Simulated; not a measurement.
# CH7BSi2: molecular dynamics

Purpose: to follow the molecule's vibrations and see whether its bonds hold. The start is relaxed first. Runs: 150 steps of 0.5 fs under a Langevin thermostat at 500 K; 150 steps of 1 fs under a Langevin thermostat at 1500 K. SMILES of the start: [SiH3][SiH]1BC1.

All numbers below are computed with an electronic-structure code (UKS r2SCAN-D4/STO-3G).

## (1) The structure to begin with

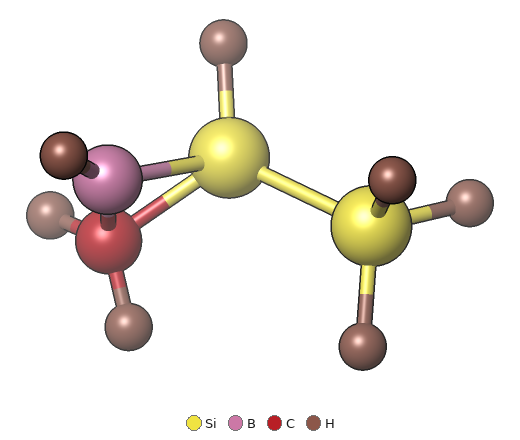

The starting structure, seen from a chosen angle (silicon yellow, boron pink, carbon red, hydrogen brown).

Coordinates:

```xyz
11

Si   -1.1325    1.4089   -0.0653
Si   -0.3449   -0.4775    0.6708
B     1.5914   -0.5144    0.1017
C     0.6123   -1.4583   -0.5167
H    -1.1959    1.4301   -1.5650
H    -0.3404    2.5813    0.3899
H    -2.5237    1.6245    0.4347
H    -0.3150   -0.7850    2.0983
H     2.7359   -0.0965    0.2296
H     0.3176   -1.2380   -1.5518
H     0.6607   -2.5321   -0.2056
```

## (2) Relaxing the start

File input.yaml:

```yaml
crystal:
  periodic: [false, false, false]
  atoms:
    - { symbol: Si, position_ang: [-1.1325, 1.4089, -0.0653] }
    - { symbol: Si, position_ang: [-0.3449, -0.4775, 0.6708] }
    - { symbol: B, position_ang: [1.5914, -0.5144, 0.1017] }
    - { symbol: C, position_ang: [0.6123, -1.4583, -0.5167] }
    - { symbol: H, position_ang: [-1.1959, 1.4301, -1.565] }
    - { symbol: H, position_ang: [-0.3404, 2.5813, 0.3899] }
    - { symbol: H, position_ang: [-2.5237, 1.6245, 0.4347] }
    - { symbol: H, position_ang: [-0.315, -0.785, 2.0983] }
    - { symbol: H, position_ang: [2.7359, -0.0965, 0.2296] }
    - { symbol: H, position_ang: [0.3176, -1.238, -1.5518] }
    - { symbol: H, position_ang: [0.6607, -2.5321, -0.2056] }
magnetization:
  spin_polarized: true
basis:
  gaussian: { orbitals: STO-3G }
hamiltonian:
  xc: r2scan
  dispersion: d4
relax:
  f_tol: 0.02
  max_steps: 40
output:
  orbitals: {}
```

On the command line:

```
dft run input.yaml --threads 1 --pin off --max-ram 2048MiB --backend cpu --events-out ev --progress --plain --runs-dir out
```

The program printed, shortened:

```text
Warning: RAYON_NUM_THREADS=1 ignored (pool sized by the plan → 1); use --threads N
[...]
Functional definition: r2SCAN
[...]
471 factors; integrals over basis functions are off by at most 1.6e-5 eV
[...]
mean field -17373.41499713 eV, -638.4612250208 hartree, gradient 1.6e-5 eV, S^2 0.000000; 1 other end points of the search recorded, 0 dependent functions left out
[...]
reference -17373.41500492 eV, -638.4612253073 hartree; 23, 23 occupied and 12, 12 virtual orbitals, 471 factors
relax step   1: F+E_penalty+E_count = -17373.47323950 eV  Δ(F+E_penalty+E_count) = +0.000e0 eV  max|allowed force component| = 3.057e0 eV/Å  Δτ_max = 0.0000 Å  (35 SCF iters, accepted)
[...]
relax step   3: F+E_penalty+E_count = -17374.34995705 eV  Δ(F+E_penalty+E_count) = -1.358e-1 eV  max|allowed force component| = 4.972e-1 eV/Å  Δτ_max = 0.1930 Å  (28 SCF iters, accepted)
[...]
relax step   5: F+E_penalty+E_count = -17374.42413854 eV  Δ(F+E_penalty+E_count) = -6.892e-4 eV  max|allowed force component| = 3.460e-1 eV/Å  Δτ_max = 0.1998 Å  (28 SCF iters, accepted)
[...]
relax step   7: F+E_penalty+E_count = -17374.45950189 eV  Δ(F+E_penalty+E_count) = -2.399e-3 eV  max|allowed force component| = 5.886e-2 eV/Å  Δτ_max = 0.0456 Å  (28 SCF iters, accepted)
[...]
relax step   9: F+E_penalty+E_count = -17374.46157348 eV  Δ(F+E_penalty+E_count) = -8.168e-4 eV  max|allowed force component| = 8.622e-2 eV/Å  Δτ_max = 0.0556 Å  (28 SCF iters, accepted)
[...]
relax step  10: F+E_penalty+E_count = -17374.46224642 eV  Δ(F+E_penalty+E_count) = -6.729e-4 eV  max|allowed force component| = 7.499e-2 eV/Å  Δτ_max = 0.0281 Å  (27 SCF iters, accepted)
[...]
471 factors; integrals over basis functions are off by at most 2.1e-5 eV
mean field -17374.40656687 eV, -638.4976645367 hartree, gradient 7.1e-6 eV, S^2 0.000000; 0 other end points of the search recorded, 0 dependent functions left out
[...]
reference -17374.40657481 eV, -638.4976648286 hartree; 23, 23 occupied and 12, 12 virtual orbitals, 471 factors
```

## (3) More of the same log: start relaxed

The log, continued, shortened:

```text
relax step  11: F+E_penalty+E_count = -17374.46336842 eV  Δ(F+E_penalty+E_count) = -1.122e-3 eV  max|allowed force component| = 1.085e-1 eV/Å  Δτ_max = 0.0798 Å  (27 SCF iters, accepted)
[...]
relax step  17: F+E_penalty+E_count = -17374.46575693 eV  Δ(F+E_penalty+E_count) = -7.797e-5 eV  max|allowed force component| = 2.229e-2 eV/Å  Δτ_max = 0.0203 Å  (24 SCF iters, accepted)
[...]
relax step  18: F+E_penalty+E_count = -17374.46583596 eV  Δ(F+E_penalty+E_count) = -7.903e-5 eV  max|allowed force component| = 1.617e-2 eV/Å  Δτ_max = 0.0060 Å  (23 SCF iters, accepted)
471 factors; integrals over basis functions are off by at most 2.2e-5 eV
mean field -17374.40894821 eV, -638.4977520494 hartree, gradient 8.1e-6 eV, S^2 0.000000; 1 other end points of the search recorded, 0 dependent functions left out
[...]
Atom 1 at     0.064144    -0.119093     0.751777 Å, force     0.001029     0.001475    -0.001037 eV/Å
Atom 2 at     1.749070    -0.626124     0.042370 Å, force    -0.000083     0.001888    -0.010544 eV/Å
Atom 3 at     0.542858    -1.495355    -0.426090 Å, force     0.002750    -0.011702     0.016174 eV/Å
Atom 4 at    -0.872885     1.808560    -1.427850 Å, force    -0.003784    -0.001412     0.008970 eV/Å
Atom 5 at    -1.029158     2.757361     0.706909 Å, force     0.000538    -0.008873    -0.003688 eV/Å
Atom 6 at    -2.621516     1.197490     0.004221 Å, force     0.003489     0.001833     0.000624 eV/Å
Atom 7 at    -0.235954    -0.561007     2.098113 Å, force     0.001798    -0.000256    -0.003113 eV/Å
Atom 8 at     2.914132    -0.608463    -0.064718 Å, force    -0.005043    -0.002382     0.004265 eV/Å
Atom 9 at     0.242690    -1.395047    -1.475955 Å, force     0.002376     0.010011     0.004143 eV/Å
Atom 10 at     0.527907    -2.553069    -0.138988 Å, force    -0.000803     0.003002    -0.006748 eV/Å
Dipole moment:    -0.107463     0.068161     0.030103 e Å
```

Run time: 45 s. Hardware: 1 thread of AMD EPYC 9R45 (Zen 5), shared host; peak memory 0.21 GiB.

Step by step:

| step | energy from step 1 (eV) | largest force component (eV/Å) |
| --- | --- | --- |
| 1 | 0.0000 | 3.0571 |
| 2 | -0.7409 | 1.1961 |
| 3 | -0.8767 | 0.4972 |
| 4 | -0.9502 | 0.5747 |
| 5 | -0.9509 | 0.3460 |
| 6 | -0.9839 | 0.0815 |
| 7 | -0.9863 | 0.0589 |
| 8 | -0.9875 | 0.0615 |
| 9 | -0.9883 | 0.0862 |
| 10 | -0.9890 | 0.0750 |
| 11 | -0.9901 | 0.1085 |
| 12 | -0.9907 | 0.0945 |
| 13 | -0.9915 | 0.0726 |
| 14 | -0.9920 | 0.0444 |
| 15 | -0.9923 | 0.0221 |
| 16 | -0.9924 | 0.0231 |
| 17 | -0.9925 | 0.0223 |
| 18 | -0.9926 | 0.0162 |

Step 1 is the start.

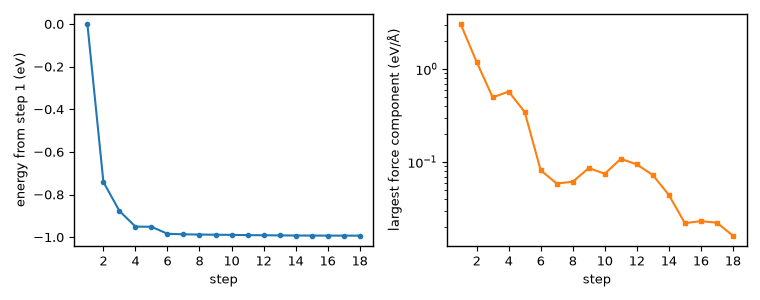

Energy and largest force along the relaxation.

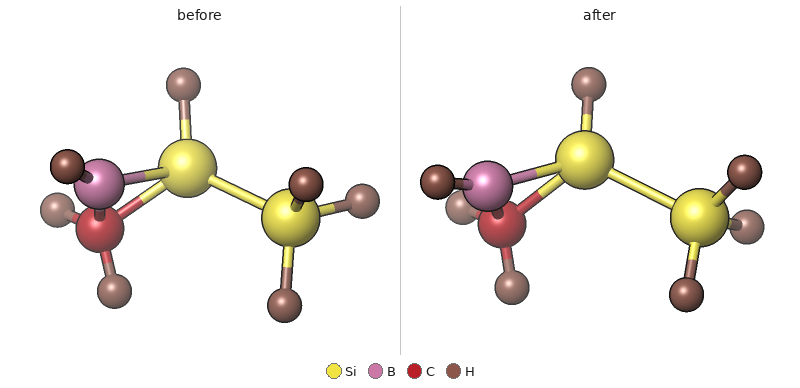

The structure before (left) and after (right), drawn at the same scale.

After: Bond lengths: Si1–Si2 2.242 Å, Si2–B3 1.897 Å, Si2–C4 1.874 Å, B3–C4 1.559 Å, Si1–H5 1.446 Å, Si1–H6 1.447 Å, Si1–H7 1.447 Å, Si2–H8 1.448 Å, B3–H9 1.170 Å, C4–H10 1.097 Å, C4–H11 1.096 Å. Angles (14 of 21 angles, heavy atoms first): Si1–Si2–B3 124.8°, Si1–Si2–C4 117.7°, B3–Si2–C4 48.8°, Si2–B3–C4 64.8°, Si2–C4–B3 66.4°, Si1–Si2–H8 116.1°, B3–Si2–H8 116.7°, C4–Si2–H8 114.4°, Si2–Si1–H5 110.1°, Si2–Si1–H6 111.3°, Si2–Si1–H7 111.6°, Si2–B3–H9 156.1°, C4–B3–H9 138.7°, Si2–C4–H10 117.7°.

## (4) Run 1

150 steps of 0.5 fs under a Langevin thermostat at 500 K, from the relaxed start.

File input.yaml:

```yaml
crystal:
  periodic: [false, false, false]
  atoms:
    - { symbol: Si, position_ang: [-1.215788, 1.537747, -0.049189] }
    - { symbol: Si, position_ang: [0.064144, -0.119093, 0.751777] }
    - { symbol: B, position_ang: [1.74907, -0.626124, 0.04237] }
    - { symbol: C, position_ang: [0.542858, -1.495355, -0.42609] }
    - { symbol: H, position_ang: [-0.872885, 1.80856, -1.42785] }
    - { symbol: H, position_ang: [-1.029158, 2.757361, 0.706909] }
    - { symbol: H, position_ang: [-2.621516, 1.19749, 0.004221] }
    - { symbol: H, position_ang: [-0.235954, -0.561007, 2.098113] }
    - { symbol: H, position_ang: [2.914132, -0.608463, -0.064718] }
    - { symbol: H, position_ang: [0.24269, -1.395047, -1.475955] }
    - { symbol: H, position_ang: [0.527907, -2.553069, -0.138988] }
magnetization:
  spin_polarized: true
basis:
  gaussian: { orbitals: STO-3G }
hamiltonian:
  xc: r2scan
  dispersion: d4
md:
  timestep: 0.5
  n_steps: 150
  ensemble: nvt_langevin
  temperature: 500.0
  initial_velocities: maxwell_boltzmann
  seed: 751909
  friction: 0.02
```

On the command line:

```
dft run input.yaml --threads 1 --pin off --max-ram 2048MiB --backend cpu --events-out ev --progress --plain --runs-dir out
```

The program printed, shortened:

```text
Warning: RAYON_NUM_THREADS=1 ignored (pool sized by the plan → 1); use --threads N
[...]
[... 1 set-up line as earlier in the session ...]
[...]
471 factors; integrals over basis functions are off by at most 1.3e-5 eV
[...]
mean field -17374.40895753 eV, -638.4977523917 hartree, gradient 8.6e-5 eV, S^2 0.000000; 0 other end points of the search recorded, 0 dependent functions left out
[...]
reference -17374.40896540 eV, -638.4977526810 hartree; 23, 23 occupied and 12, 12 virtual orbitals, 471 factors
md step     0: t =     0.00 fs  T =   454.5 K  F+E_penalty+E_count = -17374.46584527 eV  E_kin = 0.646300 eV  (26 SCF iters)
[...]
md step    20: t =    10.00 fs  T =   212.5 K  F+E_penalty+E_count = -17373.98687412 eV  E_kin = 0.302109 eV  (25 SCF iters)
[...]
md step    40: t =    20.00 fs  T =   440.7 K  F+E_penalty+E_count = -17374.30124464 eV  E_kin = 0.626563 eV  (28 SCF iters)
[...]
md step    60: t =    30.00 fs  T =   337.4 K  F+E_penalty+E_count = -17374.03042286 eV  E_kin = 0.479734 eV  (24 SCF iters)
[...]
md step    78: t =    39.00 fs  T =   436.1 K  F+E_penalty+E_count = -17374.11068322 eV  E_kin = 0.620032 eV  (29 SCF iters)
md step    79: t =    39.50 fs  T =   423.4 K  F+E_penalty+E_count = -17374.07719704 eV  E_kin = 0.602030 eV  (29 SCF iters)
```

## (5) The output, continued: dynamics from the start

The log, continued, shortened:

```text
md step    80: t =    40.00 fs  T =   399.0 K  F+E_penalty+E_count = -17374.05603963 eV  E_kin = 0.567373 eV  (27 SCF iters)
[...]
md step    97: t =    48.50 fs  T =   536.8 K  F+E_penalty+E_count = -17374.11483892 eV  E_kin = 0.763317 eV  (28 SCF iters, 3 dispersion substeps)
[...]
md step   114: t =    57.00 fs  T =   382.3 K  F+E_penalty+E_count = -17373.95586431 eV  E_kin = 0.543645 eV  (29 SCF iters, 3 dispersion substeps)
[...]
md step   131: t =    65.50 fs  T =   512.8 K  F+E_penalty+E_count = -17373.89790836 eV  E_kin = 0.729090 eV  (29 SCF iters, 3 dispersion substeps)
[...]
md step   148: t =    74.00 fs  T =   523.7 K  F+E_penalty+E_count = -17373.99798184 eV  E_kin = 0.744588 eV  (30 SCF iters, 3 dispersion substeps)
[...]
md step   149: t =    74.50 fs  T =   485.3 K  F+E_penalty+E_count = -17373.95213532 eV  E_kin = 0.690077 eV  (30 SCF iters, 3 dispersion substeps)
[...]
Atom 1 at     0.208021     0.076281     0.934667 Å, force     0.155772    -0.336760    -1.337794 eV/Å
Atom 2 at     1.644938    -0.726198     0.010034 Å, force     0.647070     0.389942     1.151965 eV/Å
Atom 3 at     0.566174    -1.760959     0.134021 Å, force     0.596567     2.732412    -1.941799 eV/Å
Atom 4 at    -0.549168     2.608131    -0.899539 Å, force    -1.091252    -1.538161     0.895822 eV/Å
Atom 5 at    -2.081372     2.042493     0.904039 Å, force    -0.480465     0.611918     0.511980 eV/Å
Atom 6 at    -2.176306     0.582719    -0.929635 Å, force     1.185795     1.420376     0.644565 eV/Å
Atom 7 at    -0.187473    -0.350510     2.241182 Å, force    -0.063464    -0.057266     0.429314 eV/Å
Atom 8 at     2.498733    -0.482731    -0.756529 Å, force    -0.338000    -0.004797    -0.166283 eV/Å
Atom 9 at     0.326908    -2.114704    -0.869849 Å, force    -0.633153    -0.890491     0.175490 eV/Å
Atom 10 at     0.420951    -2.392594     0.954124 Å, force    -0.484823    -1.450501     1.345940 eV/Å
Dipole moment:    -0.157659     0.140501     0.092539 e Å
```

Run time: 5.9 min. Hardware: 1 thread of AMD EPYC 9R45 (Zen 5), shared host; peak memory 0.21 GiB.

## (6) What the atoms did

The trajectory, every 6 steps (energies from step 0):

| time (fs) | T (K) | potential energy change (meV/atom) |
| --- | --- | --- |
| 0.0 | 455 | 0.0 |
| 3.0 | 339 | 16.6 |
| 6.0 | 287 | 27.5 |
| 9.0 | 166 | 45.7 |
| 12.0 | 299 | 38.3 |
| 15.0 | 275 | 30.4 |
| 18.0 | 342 | 20.6 |
| 21.0 | 373 | 19.9 |
| 24.0 | 308 | 34.2 |
| 27.0 | 400 | 23.6 |
| 30.0 | 337 | 39.6 |
| 33.0 | 490 | 29.7 |
| 36.0 | 484 | 35.9 |
| 39.0 | 436 | 32.3 |
| 42.0 | 446 | 33.9 |
| 45.0 | 448 | 44.6 |
| 48.0 | 557 | 28.4 |
| 51.0 | 339 | 49.6 |
| 54.0 | 515 | 38.1 |
| 57.0 | 382 | 46.4 |
| 60.0 | 448 | 36.1 |
| 63.0 | 589 | 38.0 |
| 66.0 | 540 | 48.6 |
| 69.0 | 418 | 59.3 |
| 72.0 | 524 | 43.6 |
| 75.0 | 435 | 51.2 |

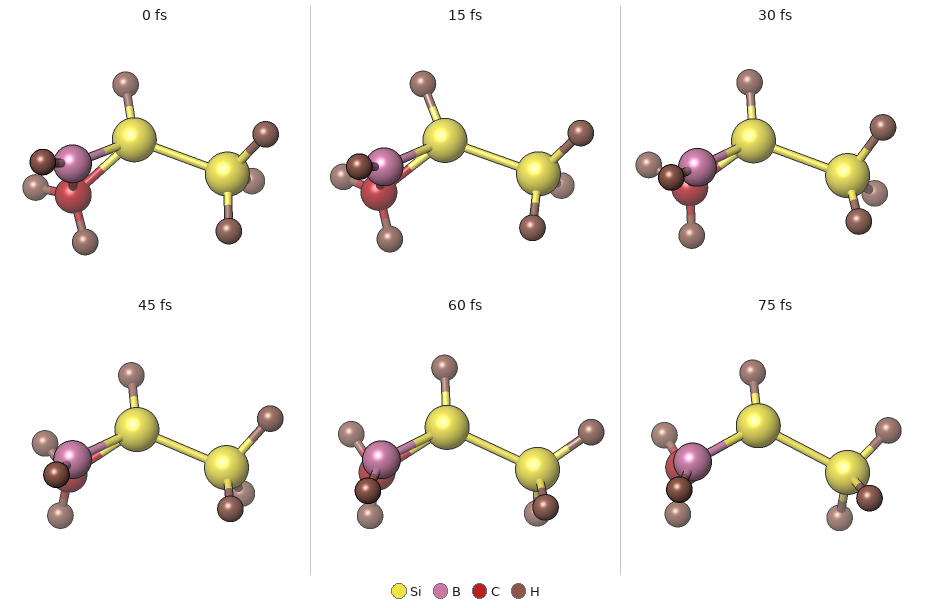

The system at six times, viewed from a chosen angle. Sticks join atoms within a bonding distance in each frame.

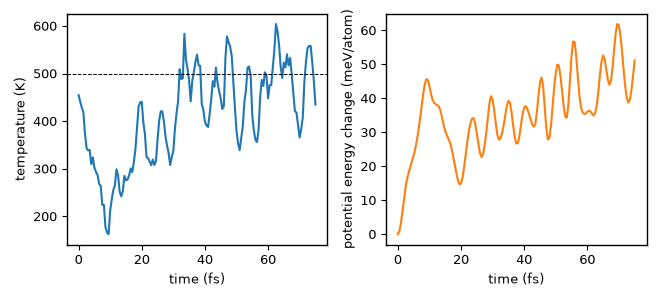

Traces against time; each panel has its own scale. The dashed line is the set temperature.

## (7) Snapshots as a file

Extended XYZ, with forces in eV/Å:

```xyz
11
time_fs=9.5 T=162 dE=0.4994
Si   -1.239    1.561   -0.030    2.029   -0.861   -1.081
Si    0.012   -0.112    0.743    1.996   -1.595    0.277
B     1.726   -0.608    0.010   -0.447    0.565   -0.252
C     0.585   -1.556   -0.393   -2.188   -0.474    0.032
H    -0.706    1.689   -1.404   -0.547    0.270    0.707
H    -1.109    2.761    0.707   -0.001    0.763    0.377
H    -2.544    1.097   -0.064   -1.806   -0.177   -0.138
H     0.150   -0.722    2.072   -0.689    0.674   -0.116
H     2.865   -0.503   -0.193    0.329   -0.027    0.044
H     0.124   -1.525   -1.409    0.884    0.060    0.350
H     0.460   -2.599   -0.009    0.438    0.804   -0.199
11
time_fs=19.0 T=431 dE=0.1751
Si   -1.255    1.555   -0.027   -0.006   -0.178    1.228
Si    0.023   -0.141    0.762    0.590    0.152    0.056
B     1.710   -0.572   -0.014   -0.683    0.095    0.273
C     0.556   -1.587   -0.305    0.141   -1.058   -0.711
H    -0.830    1.878   -1.335    0.340    0.225   -0.816
H    -1.163    2.756    0.806    0.065   -0.382   -0.214
H    -2.643    1.204   -0.115   -0.311   -0.103    0.027
H     0.123   -0.519    2.173   -0.492    0.216   -0.322
H     2.843   -0.419   -0.192    0.390   -0.076   -0.220
H     0.266   -1.664   -1.392    0.097    0.129    1.119
H     0.632   -2.623    0.130   -0.131    0.980   -0.418
11
time_fs=28.0 T=349 dE=0.3291
Si   -1.261    1.532   -0.027   -2.018   -0.519    1.507
Si    0.059   -0.133    0.773   -1.656    1.593    0.275
B     1.683   -0.533    0.010    1.110   -0.621   -0.801
C     0.534   -1.582   -0.217    1.146   -1.172   -0.537
H    -0.916    2.109   -1.237    0.862    0.421   -1.663
H    -1.163    2.631    0.919   -0.099   -0.179    0.031
H    -2.739    1.242   -0.212    1.526   -0.011    0.444
H    -0.118   -0.354    2.172   -0.117   -0.182    0.516
H     2.797   -0.445   -0.345   -0.116    0.152    0.128
H     0.248   -1.776   -1.263   -0.193    0.052    0.328
H     0.767   -2.546    0.290   -0.446    0.466   -0.228
11
time_fs=37.5 T=540 dE=0.2935
Si   -1.275    1.503   -0.038    0.186    0.624   -0.955
Si    0.070   -0.054    0.788   -0.790    0.318   -0.011
B     1.693   -0.548    0.000    0.421   -0.832   -0.419
C     0.536   -1.573   -0.147   -0.022   -0.260   -0.616
H    -0.603    2.107   -1.255   -1.003   -0.444    1.204
H    -1.314    2.439    1.061   -0.128    0.448   -0.242
H    -2.677    1.101   -0.284    0.841    0.106   -0.095
H    -0.312   -0.435    2.105    0.093   -0.057    0.732
H     2.757   -0.466   -0.473    0.067    0.398    0.040
H     0.138   -1.964   -1.102    0.402    0.124    0.395
H     0.660   -2.367    0.593   -0.067   -0.425   -0.033
11
time_fs=47.0 T=578 dE=0.3450
Si   -1.278    1.511   -0.049    0.967    2.110   -0.742
Si    0.083    0.011    0.821    0.371   -0.716    1.336
B     1.717   -0.632   -0.018   -0.049    0.990    0.218
C     0.530   -1.580   -0.087   -0.318   -0.128   -1.233
H    -0.561    2.157   -1.204   -0.744   -0.458    0.991
H    -1.603    2.571    0.930    0.187   -0.565   -0.506
H    -2.506    1.010   -0.556   -0.628   -0.416   -0.196
H    -0.371   -0.442    2.178    0.506    0.397   -1.000
H     2.735   -0.274   -0.548   -0.861   -0.523    0.196
H     0.087   -2.145   -0.917    0.392    0.353   -0.385
H     0.495   -2.236    0.748    0.178   -1.044    1.319
11
time_fs=56.0 T=361 dE=0.6220
Si   -1.284    1.521   -0.056    0.185    0.562    1.747
Si    0.125    0.037    0.859    0.749   -0.235    0.179
B     1.721   -0.668    0.006   -0.764    1.125   -0.498
C     0.543   -1.630   -0.034    0.257    2.880   -1.574
H    -0.636    2.173   -1.065    1.522    1.326   -1.666
H    -1.857    2.608    0.752    0.194   -0.763    0.028
H    -2.267    0.910   -0.814   -1.655   -1.073   -0.483
H    -0.183   -0.239    2.260    0.048   -0.236   -0.348
H     2.584   -0.359   -0.736   -0.081   -0.197    0.272
H     0.108   -2.082   -0.910   -0.052   -0.624   -0.352
H     0.546   -2.171    0.833   -0.403   -2.766    2.695
11
time_fs=65.5 T=513 dE=0.5679
Si   -1.263    1.522   -0.087   -0.177   -2.191   -1.082
Si    0.184    0.059    0.901   -0.330    0.099   -1.634
B     1.674   -0.679    0.024    0.858   -0.112   -0.900
C     0.558   -1.664    0.039   -0.504    0.987   -1.455
H    -0.481    2.361   -0.961   -0.262    0.208   -0.208
H    -2.037    2.295    0.814   -0.268    0.512    0.562
H    -2.245    0.649   -0.868    1.137    1.213    0.687
H    -0.190   -0.255    2.219   -0.097   -0.448    1.132
H     2.458   -0.644   -0.850    0.200    0.826    0.361
H     0.295   -2.228   -0.863   -0.193    0.708   -0.556
H     0.518   -2.402    0.751   -0.364   -1.802    3.094
11
time_fs=75.0 T=435 dE=0.5629
Si   -1.253    1.492   -0.103    0.506   -0.877   -1.709
Si    0.208    0.076    0.935    0.156   -0.337   -1.338
B     1.645   -0.726    0.010    0.647    0.390    1.152
C     0.566   -1.761    0.134    0.597    2.732   -1.942
H    -0.549    2.608   -0.899   -1.091   -1.538    0.896
H    -2.081    2.042    0.904   -0.480    0.612    0.512
H    -2.176    0.583   -0.930    1.186    1.420    0.645
H    -0.188   -0.350    2.241   -0.064   -0.057    0.429
H     2.499   -0.483   -0.756   -0.338   -0.005   -0.166
H     0.327   -2.115   -0.870   -0.633   -0.890    0.175
H     0.421   -2.393    0.954   -0.485   -1.450    1.346
```

On run 1: Against a set 500 K the second half averages 470 K with a spread of 65 K. The bonding pattern survives the run.

[end of part 1 of 2]
